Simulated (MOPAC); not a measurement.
# Geometry relaxation, with input and output: CH5ClOSSn (part 1 of 3)

The run: geometry relaxation of CH5ClOSSn, SMILES C[O][SnH]([SH])[Cl]. Method and program: PM6-DH2, closed shell, dispersion DH2 (MOPAC 23.2.5).

The atoms were displaced at random from an optimised geometry.

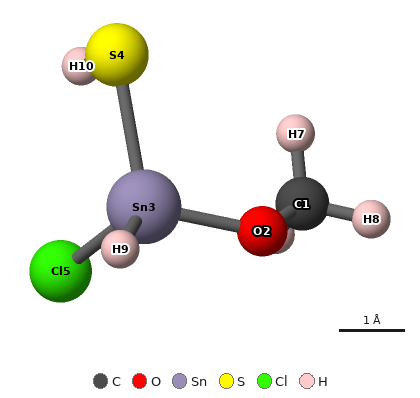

Figure 1. The structure as given in the input (ball-and-stick view, seen at a tilt; atoms are numbered from 1 in the order of the input). Sticks mark near contacts. Bond lengths as drawn: Cl–Sn 2.35 Å, C–H 1.08 to 1.10 Å, C–O 1.41 Å, H–S 1.35 Å, H–Sn 1.69 Å, O–Sn 1.91 Å and S–Sn 2.40 Å.

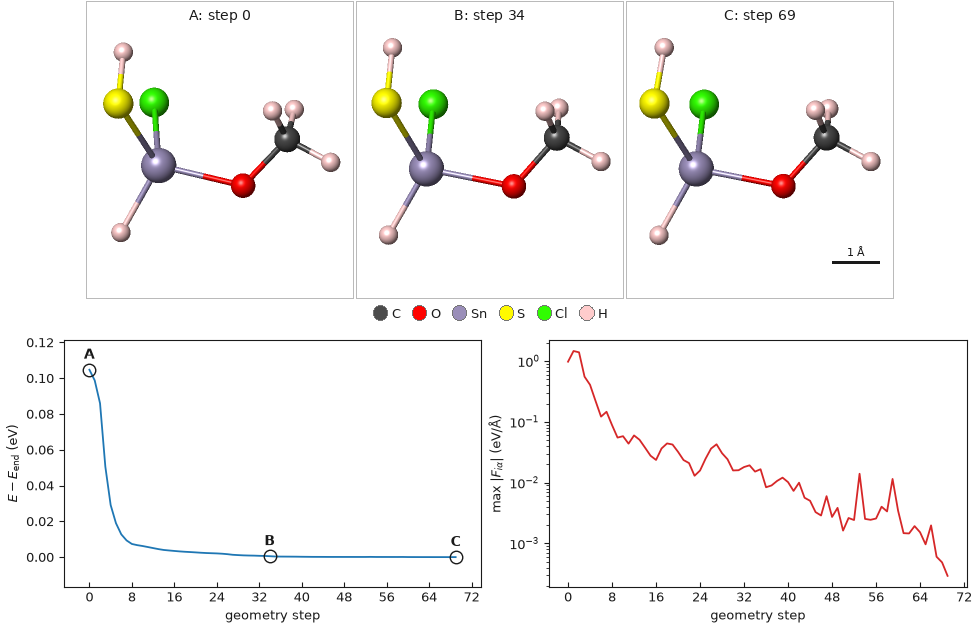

Figure 2. Frames of the relaxation (ball-and-stick view, seen at a tilt) above the curves, on which the letters mark them (steps are counted from 0).

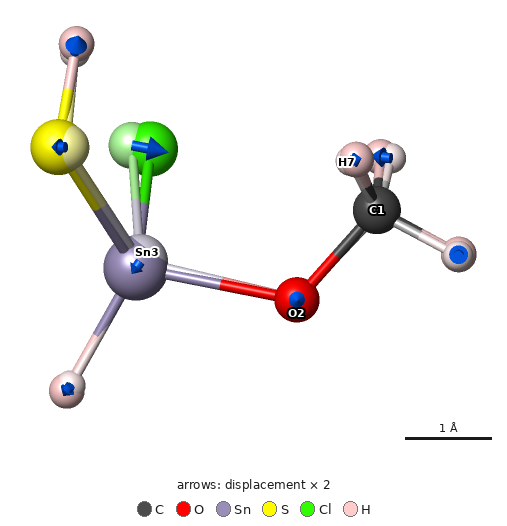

Figure 3. Start (faint) and end (solid) with the displacements as blue arrows, magnified 2 times (ball-and-stick view, seen at a tilt). The two geometries are laid on each other by the best rigid fit. Cl5 moves most after the best rigid fit: 0.22 Å. By element the largest moves are Cl 0.22 Å, H 0.16 Å, S 0.10 Å, O 0.09 Å, Sn 0.09 Å, C 0.04 Å. Among the contacts that change: O2–Sn3 1.909 → 1.970 Å, Sn3–S4 2.402 → 2.424 Å, C1–H6 1.080 → 1.096 Å, Sn3–H9 1.686 → 1.678 Å. Among the angles that change: Sn3–S4–H10 90.9° → 99.0°, O2–Sn3–Cl5 108.3° → 102.5°, O2–C1–H8 107.5° → 104.0°. Over 69 geometry steps the energy falls by 0.105 eV. The largest force component goes from 0.98 to 0.00029 eV/Å. (Atoms are counted from 1 in the order of the input.)

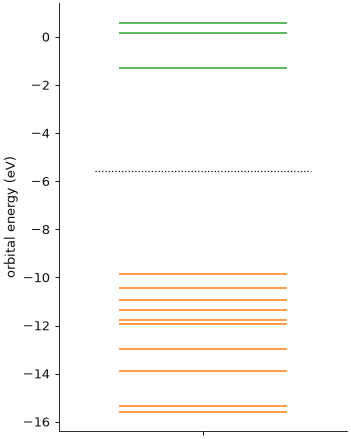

Figure 4. Orbital energies near the frontier; the dotted line parts filled from empty levels, and levels within 0.02 eV of each other stand side by side. Highest filled −9.84 eV, lowest empty −1.28 eV, 8.56 eV apart.

These pictures come from the run below.

### Input file (run.mop)
```
PM6-DH2 EF BONDS DISP CYCLES=300 GNORM=0.02 MULLIK AUX(PRECISION=6) THREADS=1


C -1.293127 1 0.351069 1 1.003438 1
O -0.101526 1 1.052149 1 0.718855 1
Sn 1.138255 1 0.409135 1 -0.582372 1
S 1.771565 1 -1.854589 1 -0.088143 1
Cl 0.041432 1 0.311733 1 -2.660168 1
H -1.963612 1 0.329555 1 0.157140 1
H -1.062940 1 -0.682616 1 1.296392 1
H -1.777418 1 0.854190 1 1.850713 1
H 2.422379 1 1.501204 1 -0.630248 1
H 0.949041 1 -2.318420 1 -1.053513 1
```

Run as:
```bash
mopac run.mop
```

### The program's output
```
MOPAC v23.2.5
PM6-DH2 CALCULATION RESULTS

 *  PM6-DH2    - CORRECT DISPERSION AND HYDROGEN BOND TERMS USING PM6-DH2
 *  EF         - USE EF ROUTINE FOR MINIMUM SEARCH
 *  THREADS=1  - MULTI-THREADING NOT USED
 *  CYCLES=    - DO A MAXIMUM OF 300 STEPS
 *  GNORM      - EXIT WHEN GRADIENT NORM DROPS BELOW 0.020
 *  AUX        - OUTPUT AUXILIARY INFORMATION
 *  DISP       - PRINT DISPERSION AND HYDROGEN BOND ENERGIES
 *  BONDS      - FINAL BOND-ORDER MATRIX TO BE PRINTED
 *  MULLIK     - THE MULLIKEN ANALYSIS TO BE PERFORMED
PM6-DH2 EF BONDS DISP CYCLES=300 GNORM=0.02 MULLIK AUX(PRECISION=6) THREADS=1

   ATOM   CHEMICAL          X               Y               Z
  NUMBER   SYMBOL      (ANGSTROMS)     (ANGSTROMS)     (ANGSTROMS)

     1       C         -1.29312700  *   0.35106900  *   1.00343800  *
     2       O         -0.10152600  *   1.05214900  *   0.71885500  *
     3      Sn          1.13825500  *   0.40913500  *  -0.58237200  *
     4       S          1.77156500  *  -1.85458900  *  -0.08814300  *
     5      Cl          0.04143200  *   0.31173300  *  -2.66016800  *
     6       H         -1.96361200  *   0.32955500  *   0.15714000  *
     7       H         -1.06294000  *  -0.68261600  *   1.29639200  *
     8       H         -1.77741800  *   0.85419000  *   1.85071300  *
     9       H          2.42237900  *   1.50120400  *  -0.63024800  *
    10       H          0.94904100  *  -2.31842000  *  -1.05351300  *

          CARTESIAN COORDINATES

    NO.       ATOM           X           Y           Z

     1         C         -1.2931      0.3511      1.0034
     2         O         -0.1015      1.0521      0.7189
     3        Sn          1.1383      0.4091     -0.5824
     4         S          1.7716     -1.8546     -0.0881
     5        Cl          0.0414      0.3117     -2.6602
     6         H         -1.9636      0.3296      0.1571
     7         H         -1.0629     -0.6826      1.2964
     8         H         -1.7774      0.8542      1.8507
     9         H          2.4224      1.5012     -0.6302
    10         H          0.9490     -2.3184     -1.0535

           Empirical Formula: C H5 O Sn S Cl  =    10 atoms

      MOLECULAR POINT GROUP   :   C1

      RHF CALCULATION, NO. OF DOUBLY OCCUPIED LEVELS = 16

          Geometry optimization using EF

          *********************************************
          *                                           *
          *                 WARNING                   *
          *                                           *
          *********************************************

          Dispersion parameters missing for Tin

          *********************************************
          *                                           *
          *              END OF WARNING               *
          *                                           *
          *********************************************

          DIAGONAL MATRIX USED AS START HESSIAN

 CYCLE:     1 TIME:   0.008 TIME LEFT:  2.00D  GRAD.:    40.124 HEAT: -72.41301
 CYCLE:     2 TIME:   0.008 TIME LEFT:  2.00D  GRAD.:    52.540 HEAT: -72.55082
 CYCLE:     3 TIME:   0.000 TIME LEFT:  2.00D  GRAD.:    50.039 HEAT: -72.84548
 CYCLE:     4 TIME:   0.008 TIME LEFT:  2.00D  GRAD.:    35.391 HEAT: -73.66251
 CYCLE:     5 TIME:   0.008 TIME LEFT:  2.00D  GRAD.:    21.640 HEAT: -74.15644
 CYCLE:     6 TIME:   0.000 TIME LEFT:  2.00D  GRAD.:    13.406 HEAT: -74.39060
 CYCLE:     7 TIME:   0.000 TIME LEFT:  2.00D  GRAD.:     8.119 HEAT: -74.53432
 CYCLE:     8 TIME:   0.008 TIME LEFT:  2.00D  GRAD.:     7.945 HEAT: -74.61314
 CYCLE:     9 TIME:   0.000 TIME LEFT:  2.00D  GRAD.:     5.207 HEAT: -74.65871
 CYCLE:    10 TIME:   0.008 TIME LEFT:  2.00D  GRAD.:     3.138 HEAT: -74.67378
 CYCLE:    11 TIME:   0.000 TIME LEFT:  2.00D  GRAD.:     2.385 HEAT: -74.68490
 CYCLE:    12 TIME:   0.008 TIME LEFT:  2.00D  GRAD.:     2.591 HEAT: -74.69810
 CYCLE:    13 TIME:   0.000 TIME LEFT:  2.00D  GRAD.:     2.706 HEAT: -74.71168
 CYCLE:    14 TIME:   0.008 TIME LEFT:  2.00D  GRAD.:     2.442 HEAT: -74.72496
 CYCLE:    15 TIME:   0.000 TIME LEFT:  2.00D  GRAD.:     1.841 HEAT: -74.73592
 CYCLE:    16 TIME:   0.008 TIME LEFT:  2.00D  GRAD.:     1.479 HEAT: -74.74248
 CYCLE:    17 TIME:   0.000 TIME LEFT:  2.00D  GRAD.:     1.518 HEAT: -74.74869
 CYCLE:    18 TIME:   0.008 TIME LEFT:  2.00D  GRAD.:     1.568 HEAT: -74.75457
 CYCLE:    19 TIME:   0.000 TIME LEFT:  2.00D  GRAD.:     1.559 HEAT: -74.75931
 CYCLE:    20 TIME:   0.008 TIME LEFT:  2.00D  GRAD.:     1.480 HEAT: -74.76303
 CYCLE:    21 TIME:   0.000 TIME LEFT:  2.00D  GRAD.:     1.419 HEAT: -74.76723
 CYCLE:    22 TIME:   0.008 TIME LEFT:  2.00D  GRAD.:     1.305 HEAT: -74.77177
 CYCLE:    23 TIME:   0.000 TIME LEFT:  2.00D  GRAD.:     1.050 HEAT: -74.77539
 CYCLE:    24 TIME:   0.008 TIME LEFT:  2.00D  GRAD.:     0.878 HEAT: -74.77793
 CYCLE:    25 TIME:   0.008 TIME LEFT:  2.00D  GRAD.:     0.968 HEAT: -74.78045
 CYCLE:    26 TIME:   0.000 TIME LEFT:  2.00D  GRAD.:     1.316 HEAT: -74.78434
 CYCLE:    27 TIME:   0.008 TIME LEFT:  2.00D  GRAD.:     1.702 HEAT: -74.79013
 CYCLE:    28 TIME:   0.000 TIME LEFT:  2.00D  GRAD.:     1.912 HEAT: -74.79815
 CYCLE:    29 TIME:   0.008 TIME LEFT:  2.00D  GRAD.:     1.359 HEAT: -74.80211
 CYCLE:    30 TIME:   0.000 TIME LEFT:  2.00D  GRAD.:     1.406 HEAT: -74.80560
 CYCLE:    31 TIME:   0.008 TIME LEFT:  2.00D  GRAD.:     0.806 HEAT: -74.80760
 CYCLE:    32 TIME:   0.000 TIME LEFT:  2.00D  GRAD.:     0.633 HEAT: -74.80894
 CYCLE:    33 TIME:   0.000 TIME LEFT:  2.00D  GRAD.:     0.830 HEAT: -74.81138
 CYCLE:    34 TIME:   0.008 TIME LEFT:  2.00D  GRAD.:     0.973 HEAT: -74.81313
 CYCLE:    35 TIME:   0.000 TIME LEFT:  2.00D  GRAD.:     0.894 HEAT: -74.81642
 CYCLE:    36 TIME:   0.008 TIME LEFT:  2.00D  GRAD.:     0.857 HEAT: -74.82015
 CYCLE:    37 TIME:   0.008 TIME LEFT:  2.00D  GRAD.:     0.457 HEAT: -74.82129
 CYCLE:    38 TIME:   0.000 TIME LEFT:  2.00D  GRAD.:     0.395 HEAT: -74.82168
 CYCLE:    39 TIME:   0.008 TIME LEFT:  2.00D  GRAD.:     0.414 HEAT: -74.82209
 CYCLE:    40 TIME:   0.000 TIME LEFT:  2.00D  GRAD.:     0.460 HEAT: -74.82258
 CYCLE:    41 TIME:   0.008 TIME LEFT:  2.00D  GRAD.:     0.545 HEAT: -74.82361
 CYCLE:    42 TIME:   0.000 TIME LEFT:  2.00D  GRAD.:     0.439 HEAT: -74.82428
 CYCLE:    43 TIME:   0.008 TIME LEFT:  2.00D  GRAD.:     0.414 HEAT: -74.82499
 CYCLE:    44 TIME:   0.000 TIME LEFT:  2.00D  GRAD.:     0.280 HEAT: -74.82521
 CYCLE:    45 TIME:   0.008 TIME LEFT:  2.00D  GRAD.:     0.243 HEAT: -74.82531
 CYCLE:    46 TIME:   0.000 TIME LEFT:  2.00D  GRAD.:     0.176 HEAT: -74.82574
 CYCLE:    47 TIME:   0.008 TIME LEFT:  2.00D  GRAD.:     0.128 HEAT: -74.82587
 CYCLE:    48 TIME:   0.000 TIME LEFT:  2.00D  GRAD.:     0.308 HEAT: -74.82585
 CYCLE:    49 TIME:   0.008 TIME LEFT:  2.00D  GRAD.:     0.139 HEAT: -74.82604
 CYCLE:    50 TIME:   0.008 TIME LEFT:  2.00D  GRAD.:     0.178 HEAT: -74.82596
 CYCLE:    51 TIME:   0.000 TIME LEFT:  2.00D  GRAD.:     0.098 HEAT: -74.82609
 CYCLE:    52 TIME:   0.008 TIME LEFT:  2.00D  GRAD.:     0.135 HEAT: -74.82612
 CYCLE:    53 TIME:   0.000 TIME LEFT:  2.00D  GRAD.:     0.117 HEAT: -74.82615
 CYCLE:    54 TIME:   0.008 TIME LEFT:  2.00D  GRAD.:     0.598 HEAT: -74.82518
 CYCLE:    55 TIME:   0.000 TIME LEFT:  2.00D  GRAD.:     0.111 HEAT: -74.82631
 CYCLE:    56 TIME:   0.008 TIME LEFT:  2.00D  GRAD.:     0.103 HEAT: -74.82636
 CYCLE:    57 TIME:   0.008 TIME LEFT:  2.00D  GRAD.:     0.111 HEAT: -74.82640
 CYCLE:    58 TIME:   0.000 TIME LEFT:  2.00D  GRAD.:     0.184 HEAT: -74.82647
 CYCLE:    59 TIME:   0.008 TIME LEFT:  2.00D  GRAD.:     0.169 HEAT: -74.82656
 CYCLE:    60 TIME:   0.000 TIME LEFT:  2.00D  GRAD.:     0.475 HEAT: -74.82614
 CYCLE:    61 TIME:   0.008 TIME LEFT:  2.00D  GRAD.:     0.195 HEAT: -74.82730
 CYCLE:    62 TIME:   0.000 TIME LEFT:  2.00D  GRAD.:     0.075 HEAT: -74.82754
 CYCLE:    63 TIME:   0.008 TIME LEFT:  2.00D  GRAD.:     0.058 HEAT: -74.82770
 CYCLE:    64 TIME:   0.000 TIME LEFT:  2.00D  GRAD.:     0.081 HEAT: -74.82779
 CYCLE:    65 TIME:   0.008 TIME LEFT:  2.00D  GRAD.:     0.063 HEAT: -74.82789
 CYCLE:    66 TIME:   0.000 TIME LEFT:  2.00D  GRAD.:     0.037 HEAT: -74.82806
 CYCLE:    67 TIME:   0.008 TIME LEFT:  2.00D  GRAD.:     0.068 HEAT: -74.82803
 CYCLE:    68 TIME:   0.000 TIME LEFT:  2.00D  GRAD.:     0.030 HEAT: -74.82806
 CYCLE:    69 TIME:   0.008 TIME LEFT:  2.00D  GRAD.:     0.023 HEAT: -74.82807
 CYCLE:    70 TIME:   0.000 TIME LEFT:  2.00D  GRAD.:     0.019 HEAT: -74.82807

     GRADIENT =  0.01904 IS LESS THAN CUTOFF =  0.02000

 -------------------------------------------------------------------------------
 PM6-DH2 EF BONDS DISP CYCLES=300 GNORM=0.02 MULLIK AUX(PRECISION=6) THREADS=1

     GEOMETRY OPTIMISED USING EIGENVECTOR FOLLOWING (EF).
     SCF FIELD WAS ACHIEVED

                              PM6-DH2 CALCULATION

          FINAL HEAT OF FORMATION =        -74.82807 KCAL/MOL =    -313.08063 KJ/MOL

          TOTAL ENERGY            =     -22744.74855 KCAL/MOL = ELECTRONIC ENERGY + CORE-CORE REPULSION
          ENERGY OF ATOMS         =      22671.11939 KCAL/MOL
                              SUM =        -73.62916 KCAL/MOL
          DISPERSION ENERGY       =         -1.19891 KCAL/MOL
                              SUM =        -74.82807 KCAL/MOL = FINAL HEAT OF FORMATION

          TOTAL ENERGY            =       -986.30565 EV
          ELECTRONIC ENERGY       =      -3015.90712 EV
          CORE-CORE REPULSION     =       2029.60147 EV
          COSMO AREA              =        154.07 SQUARE ANGSTROMS
          COSMO VOLUME            =        154.67 CUBIC ANGSTROMS

          GRADIENT NORM           =          0.01904          =       0.00602 PER ATOM
          IONIZATION POTENTIAL    =          9.839900 EV
          HOMO LUMO ENERGIES (EV) =         -9.840 -1.277
          NO. OF FILLED LEVELS    =         16
          MOLECULAR WEIGHT        =        219.2529         POINT GROUP:  C1

          MOLECULAR DIMENSIONS (Angstroms)

            Atom       Atom       Distance
            H    10    H     8     5.13339
            H     7    H     9     4.43768
            S     4   Cl     5     3.41475

          SCF CALCULATIONS        =         71

          WALL-CLOCK TIME         =      0.297 SECONDS
          COMPUTATION TIME        =      0.218 SECONDS

   ATOM   CHEMICAL          X               Y               Z
  NUMBER   SYMBOL      (ANGSTROMS)     (ANGSTROMS)     (ANGSTROMS)

     1       C         -1.33830788  *   0.33974808  *   0.91989105  *
     2       O         -0.10771632  *   1.02307562  *   0.74922466  *
     3      Sn          1.21132985  *   0.42931102  *  -0.58860097  *
     4       S          1.80410613  *  -1.87199448  *  -0.10903361  *
     5      Cl         -0.07352646  *   0.32817016  *  -2.55924046  *
     6       H         -1.90232467  *   0.31487306  *  -0.02004228  *
     7       H         -1.16464510  *  -0.66877083  *   1.31173581  *
     8       H         -1.87716706  *   0.94435557  *   1.66504038  *
     9       H          2.47996568  *   1.52480716  *  -0.65587788  *
    10       H          0.91753864  *  -2.49470199  *  -0.92613146  *

                             CARTESIAN COORDINATES

   1    C       -1.338307877     0.339748083     0.919891052
   2    O       -0.107716321     1.023075620     0.749224659
   3   Sn        1.211329850     0.429311020    -0.588600974
   4    S        1.804106132    -1.871994477    -0.109033605
   5   Cl       -0.073526462     0.328170164    -2.559240462
   6    H       -1.902324667     0.314873060    -0.020042278
   7    H       -1.164645096    -0.668770825     1.311735814
   8    H       -1.877167063     0.944355571     1.665040384
   9    H        2.479965682     1.524807163    -0.655877882
  10    H        0.917538644    -2.494701989    -0.926131460

           Empirical Formula: C H5 O Sn S Cl  =    10 atoms

      MOLECULAR POINT GROUP   :   C1

                  EIGENVALUES
 -30.15096 -28.61713 -26.95801 -24.06100 -18.20153 -15.66121 -15.57971 -15.33306
 -13.89520 -12.97430 -11.94330 -11.75113 -11.33802 -10.95073 -10.42991  -9.83990
  -1.27732   0.14465   0.59274   0.94956   1.45150   1.53659   1.60987   1.62028
   2.87269   3.20314   3.67490   5.37624   5.40524   5.87849  92.01198  92.23802
  92.28667  93.08680  93.08973

              NET ATOMIC CHARGES AND DIPOLE CONTRIBUTIONS

  ATOM NO.   TYPE          CHARGE      No. of ELECS.   s-Pop       p-Pop       d-Pop
    1          C          -0.129681        4.1297     1.08920     3.04049
    2          O          -0.694679        6.6947     1.82641     4.86827
    3         Sn           1.309149        2.6909     1.15226     1.53859
    4          S          -0.605927        6.6059     1.93992     4.54807     0.11793
    5         Cl          -0.467614        7.4676     1.99708     5.46852     0.00202
    6          H           0.124548        0.8755     0.87545
    7          H           0.122358        0.8776     0.87764
    8          H           0.148087        0.8519     0.85191
    9          H          -0.033495        1.0335     1.03350
   10          H           0.227254        0.7727     0.77275
 DIPOLE           X         Y         Z       TOTAL
 POINT-CHG.     1.169     1.284     0.329     1.768
 HYBRID        -0.276    -0.866     0.235     0.939
 SUM            0.893     0.418     0.564     1.136

          ATOMIC ORBITAL ELECTRON POPULATIONS

     Atom    s        px        py        pz      x^2-y^2     xz        z^2       yz        xy
    1  C   1.08920   0.85065   1.06089   1.12895
    2  O   1.82641   1.42208   1.69569   1.75050
    3 Sn   1.15226   0.56748   0.54610   0.42501
    4  S   1.93992   1.58248   1.30751   1.65809   0.01845   0.04032   0.01040   0.02339   0.02537
    5 Cl   1.99708   1.84410   1.98177   1.64265   0.00015   0.00082   0.00063   0.00028   0.00013
    6  H   0.87545
    7  H   0.87764
    8  H   0.85191
    9  H   1.03350
   10  H   0.77275

          BONDING CONTRIBUTION OF EACH M.O.

  0.5316  1.3220  0.0653  1.4157  1.5841  1.6046  1.5966  1.4809  1.6445  1.7103
  0.8125  0.5169  0.5203  0.7349  0.8253  0.0727 -2.2888 -0.4927 -0.9043 -1.2196
 -0.0466 -0.1450 -0.0487 -0.2978 -1.6781 -1.6058 -1.7737 -1.9808 -1.9850 -1.9662
 -0.0029 -0.0010 -0.0010 -0.0000 -0.0003

            (VALENCIES)   BOND ORDERS

     1  C     (3.864)     7  H 0.973     6  H 0.972     8  H 0.964     2  O 0.939

     2  O     (1.827)     1  C 0.939     3 Sn 0.773     4  S 0.040     5 Cl 0.035     9  H 0.017     7  H 0.011
                          6  H 0.011
```
